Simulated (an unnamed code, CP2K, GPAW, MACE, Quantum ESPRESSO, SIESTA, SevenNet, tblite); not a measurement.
# Coherent Mg-rich inclusion in Li2O (96 atoms) in SIESTA

Wanted: SIESTA inputs and outputs for coherent Mg-rich inclusion in Li2O (96 atoms), checked against a plane-wave reference.

Method: the method is named at each step, in SIESTA 5.4.2.

**1. Starting point**

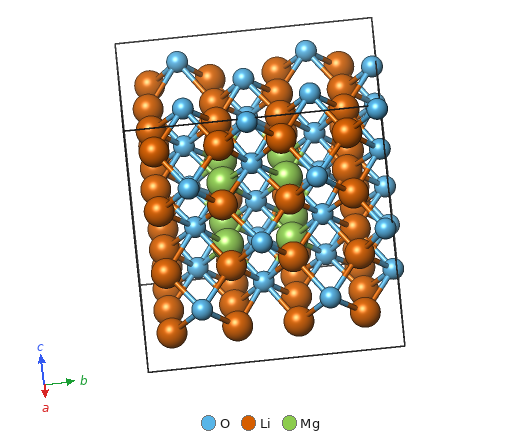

Start, viewed slightly off an axis; oxygen blue, lithium orange, magnesium green. Bonds to atoms that aren't drawn are left out.

The cell holds 96 atoms: 32 O, 56 Li and 8 Mg. Its edges and angles: a = 9.220 Å, b = 9.220 Å, c = 9.220 Å, α = 90.0°, β = 90.0°, γ = 90.0°. It derives from Li2O (fluorite-type), repeated 2×2×2. Antifluorite-type Li2O (a = 4.61 Å), 2 x 2 x 2 conventional cells, Li replaced by Mg within 3.22 Å of the centre; not relaxed, displaced by a Gaussian of 0.02 Å. Then every atom was moved at random, 0.03 Å r.m.s. a Cartesian component. Nearest the centre at fractional (0.515, 0.517, 0.522): O85 at 0.33 Å, Mg86 at 1.65 Å, Mg42 at 1.87 Å, Mg69 at 1.88 Å, Mg84 at 1.97 Å, Mg23 at 2.08 Å, Mg53 at 2.15 Å, Mg32 at 2.16 Å.

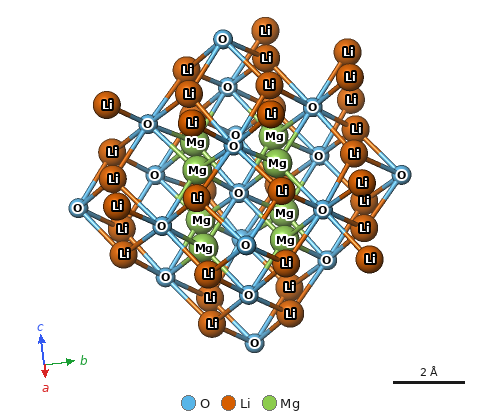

The atoms within 5 Å of the centre.

The yardstick, on the same geometry:

* method: Kohn-Sham DFT, PBE, SSSP efficiency 1.3.0 pseudopotentials, plane waves (Quantum ESPRESSO 7.5); sssp-pbe-1.3.0-efficiency, cutoffs 60/480 Ry, Γ point
* r.m.s. force component: 0.7445 eV/Å
* longest force: 3.951 eV/Å
* pressure: 12.54 GPa
* time: 1.9 min on 4 MPI ranks of Arm Neoverse V1, shared host
* CPU time: 7.6 min

**2. PBE, DZP, shift 0.01 Ry, mesh 500 Ry**

Method: Kohn-Sham DFT, PBE, PseudoDojo 0.4.1 norm-conserving pseudopotentials (converted to PSML), numerical atomic orbitals (DZP), diagonalisation.

The .psml files are PseudoDojo norm-conserving potentials that we converted to this format, checked against plane waves on the same files for H, C, O, Si, Ge and Ca alone.

Contents of input.fdf:

```
SystemLabel cell
NumberOfAtoms 96
NumberOfSpecies 3
%block ChemicalSpeciesLabel
  1 8 O
  2 3 Li
  3 12 Mg
%endblock ChemicalSpeciesLabel
LatticeConstant 1.0 Ang
%block LatticeVectors
  9.22000 0.00000 0.00000
  0.00000 9.22000 0.00000
  0.00000 0.00000 9.22000
%endblock LatticeVectors
PAO.BasisSize DZP
PAO.EnergyShift 0.01 Ry
PAO.Polarization.NonPerturbative T
XC.Functional GGA
XC.Authors PBE
MeshCutoff 500 Ry
%block kgrid_Monkhorst_Pack
  1 0 0 0.0
  0 1 0 0.0
  0 0 1 0.0
%endblock kgrid_Monkhorst_Pack
SolutionMethod diagon
OccupationFunction FD
ElectronicTemperature 580 K
SCF.Mixer.Method Pulay
SCF.Mixer.Weight 0.05
SCF.Mixer.History 8
SCF.Mix Hamiltonian
MaxSCFIterations 300
SCF.DM.Tolerance 1e-04
SCF.H.Tolerance 1.0e-3 eV
WriteForces T
Write.HirshfeldPop T
Write.VoronoiPop T
Write.DM F
Write.H F
XML.Write F
AtomicCoordinatesFormat Fractional
%block AtomicCoordinatesAndAtomicSpecies
  0.99982 0.00455 0.00121 1
  0.11906 0.12840 0.12336 2
  0.38053 0.37248 0.37750 3
  0.00307 0.24950 0.25231 1
  0.12459 0.38744 0.37819 2
  0.37042 0.12392 0.12271 2
  0.24622 0.00164 0.24848 1
  0.37921 0.12841 0.37374 2
  0.12915 0.38001 0.12714 2
  0.24639 0.24949 0.00594 1
  0.37278 0.37658 0.11651 2
  0.13287 0.12764 0.37055 2
  0.00003 0.98945 0.50722 1
  0.12654 0.12511 0.62652 2
  0.37234 0.37731 0.86561 2
  0.99936 0.24511 0.75312 1
  0.12524 0.36899 0.87634 2
  0.37227 0.12326 0.62290 2
  0.24846 0.99542 0.75233 1
  0.37825 0.11928 0.87214 2
  0.12749 0.38202 0.62478 2
  0.25888 0.24786 0.49369 1
  0.37126 0.37915 0.62919 3
  0.12653 0.13390 0.87663 2
  0.00014 0.49620 0.00270 1
  0.11794 0.62993 0.12791 2
  0.37111 0.87947 0.37997 2
  0.99419 0.74930 0.24528 1
  0.12016 0.88113 0.37417 2
  0.36678 0.62286 0.12230 2
  0.25449 0.49145 0.25508 1
  0.37625 0.63068 0.37121 3
  0.12570 0.87235 0.11745 2
  0.25443 0.75085 0.99985 1
  0.37326 0.87288 0.13369 2
  0.12642 0.62174 0.37274 2
  0.99643 0.50659 0.50099 1
  0.12425 0.62600 0.62447 2
  0.37423 0.87571 0.87110 2
  0.00620 0.74558 0.75090 1
  0.12317 0.87102 0.87461 2
  0.37384 0.62250 0.62336 3
  0.24586 0.49749 0.75129 1
  0.37061 0.62456 0.87754 2
  0.12514 0.87020 0.62514 2
  0.24928 0.75649 0.49817 1
  0.38307 0.87594 0.62064 2
  0.12151 0.63023 0.87713 2
  0.49285 0.00008 0.99402 1
  0.62697 0.11893 0.12775 2
  0.87118 0.37993 0.37372 2
  0.50799 0.24758 0.24732 1
  0.62283 0.37328 0.37288 3
  0.87133 0.12314 0.12178 2
  0.74779 0.00194 0.24740 1
  0.87797 0.12528 0.37123 2
[... 36 atom lines left out ...]
  0.62107 0.86399 0.62827 2
  0.75593 0.75167 0.50479 1
  0.87323 0.87955 0.62011 2
  0.62118 0.62680 0.87906 2
%endblock AtomicCoordinatesAndAtomicSpecies
```

Command:

```
$ OMP_NUM_THREADS=1 mpirun -np 4 siesta < input.fdf > output.txt
```

Output:

```text
Version         : 5.4.2
reinit: System Name:
reinit: System Label: cell
initatom: Reading input for the pseudopotentials and atomic orbitals ----------
Species number:   1 Atomic number:    8 Label: O
Species number:   2 Atomic number:    3 Label: Li
Species number:   3 Atomic number:   12 Label: Mg
Ground state valence configuration (from tables):   2s02  2p04  3d00  4f00
Ground state valence configuration (from tables):   2s01  2p00  3d00  4f00
Ground state valence configuration (from tables):   3s02  3p00  3d00  4f00
---- Processing specs for species: O
GGA--PBE XC_GGA_X_PBE--XC_GGA_C_PBE pb
---- Processing specs for species: Li
GGA--PBE XC_GGA_X_PBE--XC_GGA_C_PBE pb
Semicore shell(s) with  2 electrons included in the valence for Li
---- Processing specs for species: Mg
GGA--PBE XC_GGA_X_PBE--XC_GGA_C_PBE pb
Semicore shell(s) with  8 electrons included in the valence for Mg
Semicore shell(s): 1s
Semicore shell(s): 2s 2p
Fallback to non-perturbative polarization scheme for Mg
Please see the manual if this is not desired in principle
O pseudopotential only contains V_ls up to l=2 -- lmxkb reset.
Li pseudopotential only contains V_ls up to l=1 -- lmxkb reset.
Mg pseudopotential only contains V_ls up to l=1 -- lmxkb reset.
Using PAO.SplitTailNorm
%block ChemicalSpeciesLabel
    1    8 O                       # Species index, atomic number, species label
    2    3 Li                      # Species index, atomic number, species label
    3   12 Mg                      # Species index, atomic number, species label
%endblock ChemicalSpeciesLabel
%block PAO.Basis                 # Define Basis set
O                     3                    # Species label, number of l-shells
 n=2   0   2                         # n, l, Nzeta
   3.532      2.299
   1.000      1.000
 n=2   1   2                         # n, l, Nzeta
   4.300      2.782
[...]
n=3   2   1                         # n, l, Nzeta
   4.300
   1.000
Li                    3                    # Species label, number of l-shells
[...]
2.447
[...]
Mg                    4                    # Species label, number of l-shells
[...]
7.124      5.248
   1.000      1.000
 n=2   1   1                         # n, l, Nzeta
[...]
n=3   1   1                         # n, l, Nzeta
   7.124
   1.000
%endblock PAO.Basis
coor:   Atomic-coordinates input format  =     Fractional
siesta: System type = bulk
initatomlists: Number of atoms, orbitals, and projectors:     96   824   928
siesta: ******************** Simulation parameters ****************************
Total number of electrons:   440.000000
Total ionic charge:   440.000000
 Kpoints in:            1 . Kpoints trimmed:            1
siesta: k-grid: Number of k-points = 1
siesta: k-points from Monkhorst-Pack grid
siesta: k-cutoff (effective) =     4.610 Ang
siesta: k-point supercell and displacements
siesta: k-grid:     1     0     0      0.000
siesta: k-grid:     0     1     0      0.000
siesta: k-grid:     0     0     1      0.000
                     ====================================
                        Single-point calculation
                     ====================================
outcell: Unit cell vectors (Ang):
        9.220000    0.000000    0.000000
        0.000000    9.220000    0.000000
        0.000000    0.000000    9.220000
outcell: Cell vector modules (Ang)   :    9.220000    9.220000    9.220000
outcell: Cell angles (23,13,12) (deg):     90.0000     90.0000     90.0000
outcell: Cell volume (Ang**3)        :    783.7774
Gamma-point calculation with interaction between periodic images
Gamma-point calculation with interaction between periodic images
Some features might not work optimally:
Some features might not work optimally:
e.g. DM initialization from atomic data
e.g. DM initialization from atomic data
new_DM -- step:     1
Initializing Density Matrix...
Attempting to read DM from file... Failed...
DM filled with atomic data:
InitMesh: MESH = 128 x 128 x 128 = 2097152
InitMesh: Mesh cutoff (required, used) =   500.000   532.672 Ry
stepf: Fermi-Dirac step function
        iscf     Eharris(eV)        E_KS(eV)     FreeEng(eV)     dDmax    Ef(eV) dHmax(eV)
   scf:    1   -37683.293583   -38270.858843   -38270.863351  1.619365 -7.044222 24.226087
   scf:    2   -38336.309421   -38305.766278   -38305.772972  0.618593 -7.005541 17.999474
   scf:    3   -38375.761423   -38350.864698   -38350.944092  1.283566 -7.197191  7.628293
[...]
scf:   23   -38359.713658   -38359.713650   -38359.771158  0.000107 -7.147365  0.000316
   scf:   24   -38359.713650   -38359.713650   -38359.771158  0.000011 -7.147359  0.000274
SCF Convergence by DM+H criterion
max |DM_out - DM_in|         :     0.0000112061
max |H_out - H_in|      (eV) :     0.0002740913
SCF cycle converged after 24 iterations
Using DM_out to compute the final energy and forces
siesta: E_KS(eV) =           -38359.7137
siesta: E_KS - E_eggbox =    -38359.7137
siesta: Atomic forces (eV/Ang):
     1   -0.195957   -0.367346   -0.202058
     2    0.150147   -0.101557    0.128933
     3   -2.761180   -1.700679   -2.620274
[...]
95    0.167722   -0.192856    0.434779
    96    0.045587   -0.124984    0.552036
----------------------------------------
   Tot    0.064159    0.054572    0.017390
----------------------------------------
   Max    3.055917
   Res    0.799763    sqrt( Sum f_i^2 / 3N )
----------------------------------------
   Max    3.055917    constrained
Stress tensor Voigt[x,y,z,yz,xz,xy] (kbar):     -127.22     -122.44     -121.31       -0.35        0.82        0.15
(Free)E + p*V (eV/cell)   -38299.2778
Target enthalpy (eV/cell)   -38359.7712
siesta: Program's energy decomposition (eV):
siesta: Ebs     =    -14467.941070
siesta: Eions   =     46831.908755
siesta: Ena     =      4401.092979
siesta: Ekin    =     25268.403466
siesta: Enl     =    -13251.141909
siesta: DEna    =        93.141133
siesta: DUscf   =        22.684871
siesta: Ex      =     -7597.396209
siesta: Ec      =      -464.589227
siesta: Exc     =     -8061.985436
siesta: Eharris =    -38359.713650
siesta: Etot    =    -38359.713650
siesta: FreeEng =    -38359.771158
siesta: Final energy (eV):
siesta:  Band Struct. =  -14467.941070
siesta:       Kinetic =   25268.403466
siesta:       Hartree =   13148.155169
siesta:         Exch. =   -7597.396209
siesta:         Corr. =    -464.589227
siesta:   Exch.-corr. =   -8061.985436
siesta:  Ion-electron =  -56251.638511
siesta:       Ion-ion =  -12462.648339
siesta:         Total =  -38359.713650
siesta:         Fermi =      -7.147359
siesta: Stress tensor (static) (eV/Ang**3):
siesta:    -0.079405    0.000093    0.000510
siesta:     0.000093   -0.076422   -0.000220
siesta:     0.000510   -0.000221   -0.075718
siesta: Cell volume =        783.777448 Ang**3
siesta: Pressure (static):
siesta:                Solid            Molecule  Units
siesta:           0.00084062         -0.00004467  Ry/Bohr**3
siesta:           0.07718186         -0.00410169  eV/Ang**3
siesta:         123.65897959         -6.57163071  kBar
    Orbital volume contribution        =          88.587468 eV
    (Free)E + p_basis*V_orbitals       =      -38271.183690 eV
    (Free)Eharris+ p_basis*V_orbitals  =      -38271.183690 eV
Hirshfeld Atomic Populations:
Atom #   charge [q] valence [e]  Species
     1    -0.287797    6.287797  O
     2     0.121262    2.878738  Li
     3     0.342619    9.657381  Mg
     4    -0.290847    6.290847  O
     5     0.093204    2.906796  Li
     6     0.124683    2.875317  Li
     7    -0.296730    6.296730  O
[...]
23     0.326072    9.673928  Mg
[...]
32     0.335660    9.664340  Mg
[...]
--------------------
 Total    -0.000046
Voronoi Atomic Populations:
Atom #   charge [q] valence [e]  Species
[...]
84     0.422875    9.577125  Mg
[...]
86     0.419218    9.580782  Mg
[...]
91    -0.324380    6.324380  O
[...]
94    -0.331045    6.331045  O
    95     0.140754    2.859246  Li
    96     0.125307    2.874693  Li
--------------------
 Total    -0.000047
```

Banners, paths, timers and routine set-up lines are dropped from the logs unmarked, and long logs keep their key lines alone; longer cuts are marked.

Compared with the plane-wave run:

```yaml
r_m_s_force_component: 0.7998 eV/Å
r_m_s_difference_of_force_components: 60.26 meV/Å
longest_difference_of_force_vectors: 315.5 meV/Å
force_difference_over_r_m_s_force: 8.093 %
slope_of_forces_against_the_reference_s: 1.074
correlation_of_force_components: 0.9995
pressure: 12.37 GPa
pressure_difference: -0.1761 GPa
```

Length of the force difference by element (eV/Å):

```csv
element,atoms,mean,most
Li,56,0.053,0.12
Mg,8,0.29,0.32
O,32,0.059,0.17
```

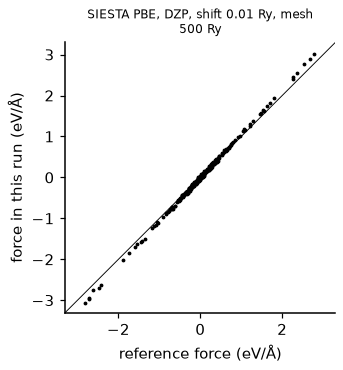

Force components against those of the reference; the line marks equality.

A closer look about Mg86, which bears the longest force: 11 atoms, nearest first, numbered in the order of the input, with positions taken from that point.

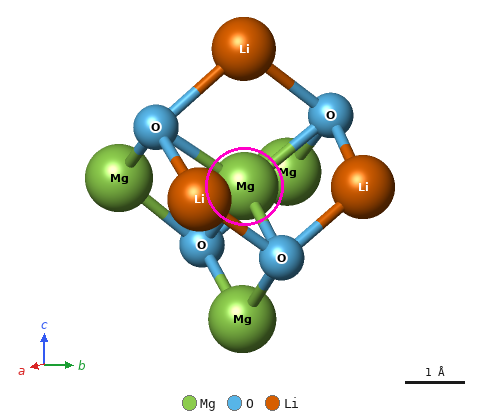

The atoms of the table, within 2.4 Å (arrows a, b, c point along x, y, z); some may hide others; the central atom is ringed.

```csv
atom,x,y,z,distance (Å),bonds,Hirshfeld charge (e),Fx,Fy,Fz (eV/Å)
Mg86,0.00,0.00,0.00,0.00,4,0.33,2.90,1.94,2.45
O85,-1.07,-1.18,-1.17,1.97,8,-0.17,0.31,-0.33,-0.07
O88,-1.16,1.15,1.15,2.00,8,-0.26,0.65,0.44,1.12
O91,1.20,-1.18,1.09,2.01,8,-0.25,1.18,0.66,1.30
O94,1.29,1.15,-1.07,2.03,8,-0.27,-0.42,0.05,-0.54
Li93,0.04,2.19,0.07,2.19,4,0.09,0.24,1.57,-0.20
Mg42,-2.24,-0.04,0.02,2.24,4,0.33,-2.94,2.55,1.75
Mg69,0.05,-2.29,0.06,2.29,4,0.34,1.83,-2.96,1.63
Mg84,0.06,-0.02,-2.30,2.30,4,0.34,2.77,2.40,-1.56
Li90,2.37,0.04,0.01,2.37,4,0.10,0.91,-0.37,0.34
Li96,0.05,0.00,2.38,2.38,4,0.10,0.05,-0.12,0.55
```

Forces lie 8.1 % from the reference's.

The difference per atom is largest on Mg (0.29 eV/Å on average, against 0.059 on O).

**3. PBE, SZP, shift 0.01 Ry, mesh 500 Ry**

Method: Kohn-Sham DFT, PBE, PseudoDojo 0.4.1 norm-conserving pseudopotentials (converted to PSML), numerical atomic orbitals (SZP), diagonalisation.

input.fdf: that of step 2 with these lines changed.

```diff
@@ -14,3 +14,3 @@
 %endblock LatticeVectors
-PAO.BasisSize DZP
+PAO.BasisSize SZP
 PAO.EnergyShift 0.01 Ry
```

Command:

```
$ OMP_NUM_THREADS=1 mpirun -np 2 siesta < input.fdf > output.txt
```

Output:

```text
Version         : 5.4.2
reinit: System Name:
reinit: System Label: cell
initatom: Reading input for the pseudopotentials and atomic orbitals ----------
Species number:   1 Atomic number:    8 Label: O
Species number:   2 Atomic number:    3 Label: Li
Species number:   3 Atomic number:   12 Label: Mg
Ground state valence configuration (from tables):   2s02  2p04  3d00  4f00
Ground state valence configuration (from tables):   2s01  2p00  3d00  4f00
Ground state valence configuration (from tables):   3s02  3p00  3d00  4f00
---- Processing specs for species: O
[... lines left out ...]
        iscf     Eharris(eV)        E_KS(eV)     FreeEng(eV)     dDmax    Ef(eV) dHmax(eV)
[... lines left out ...]
SCF Convergence by DM+H criterion
[... lines left out ...]
SCF cycle converged after 21 iterations
[... lines left out ...]
   Max    3.234426
[... lines left out ...]
   Max    3.234426    constrained
Stress tensor Voigt[x,y,z,yz,xz,xy] (kbar):     -120.60     -116.05     -115.10       -0.21        1.30        0.85
[... lines left out ...]
siesta: FreeEng =    -38347.200328
[... lines left out ...]
siesta:         Fermi =      -6.656285
[... lines left out ...]
siesta:     0.000811   -0.000133   -0.071841
siesta: Cell volume =        783.777448 Ang**3
siesta: Pressure (static):
siesta:                Solid            Molecule  Units
siesta:           0.00079705         -0.00019343  Ry/Bohr**3
siesta:           0.07318158         -0.01776004  eV/Ang**3
siesta:         117.24982471        -28.45472665  kBar
    Orbital volume contribution        =          73.317134 eV
    (Free)E + p_basis*V_orbitals       =      -38273.883194 eV
    (Free)Eharris+ p_basis*V_orbitals  =      -38273.883179 eV
Hirshfeld Atomic Populations:
Atom #   charge [q] valence [e]  Species
     1    -0.281477    6.281477  O
     2     0.118874    2.881126  Li
     3     0.364967    9.635033  Mg
     4    -0.288144    6.288144  O
     5     0.091332    2.908668  Li
     6     0.120641    2.879359  Li
     7    -0.293907    6.293907  O
[...]
23     0.346857    9.653143  Mg
[...]
32     0.357554    9.642446  Mg
[...]
--------------------
 Total    -0.000031
Voronoi Atomic Populations:
Atom #   charge [q] valence [e]  Species
[...]
84     0.437768    9.562232  Mg
[...]
86     0.435811    9.564189  Mg
[...]
91    -0.314471    6.314471  O
[...]
94    -0.325824    6.325824  O
    95     0.135420    2.864580  Li
    96     0.117345    2.882655  Li
--------------------
 Total    -0.000032
```

Hardware: 2 MPI ranks.

Against the reference:

```yaml
r_m_s_force_component: 0.8643 eV/Å
r_m_s_difference_of_force_components: 131.8 meV/Å
longest_difference_of_force_vectors: 708.4 meV/Å
force_difference_over_r_m_s_force: 17.7 %
slope_of_forces_against_the_reference_s: 1.158
correlation_of_force_components: 0.9976
pressure: 11.72 GPa
pressure_difference: -0.817 GPa
```

This is a coarse setting, run to see what it loses.

Against the first run (8.1 %), the force difference from the reference is 18 %, with 632 basis functions against 824: the smaller basis costs accuracy.

The difference per atom is largest on Mg (0.64 eV/Å on average, against 0.14 on O).

(Continued in part 2 of 2.)

[Also dropped from logs without a mark: logging warnings of Python, and SIESTA's first energy breakdown and zero terms.]

[Logs are printed without paths, hosts, clocks, repeated set-up lines and the standing remarks that a program may print on its own settings, such as how far it seeks lower states.]

[Hosts, paths, dates, database ids (printed as entryN), source tags and the programs' standing remarks are cut or masked in the printed files.]
